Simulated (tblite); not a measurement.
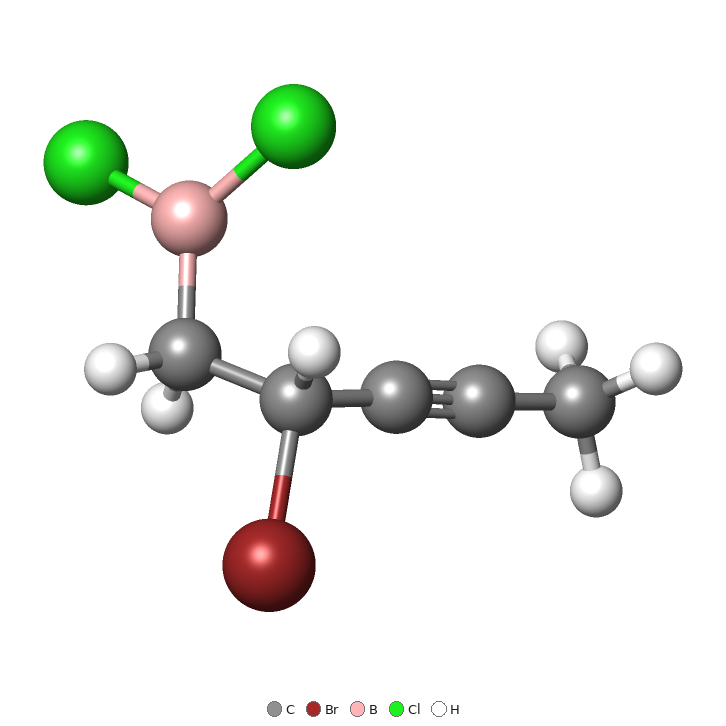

(Drawn from a calculation with tblite.)

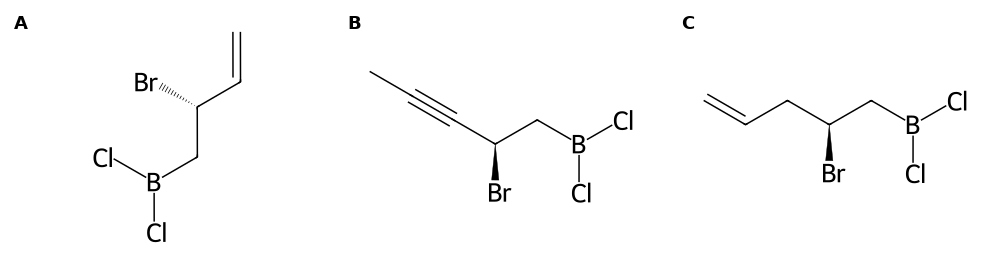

The first picture shows one of the molecules drawn in the second. Which?

B, `CC#C[C@H](Br)CB(Cl)Cl`.

Timing: 3 timed runs behind this (inputs of 14 to 17 atoms) took 1.1 to 1.6 s of wall time each, on one thread of Arm Neoverse N1. The hosts were shared, so the times are rough.
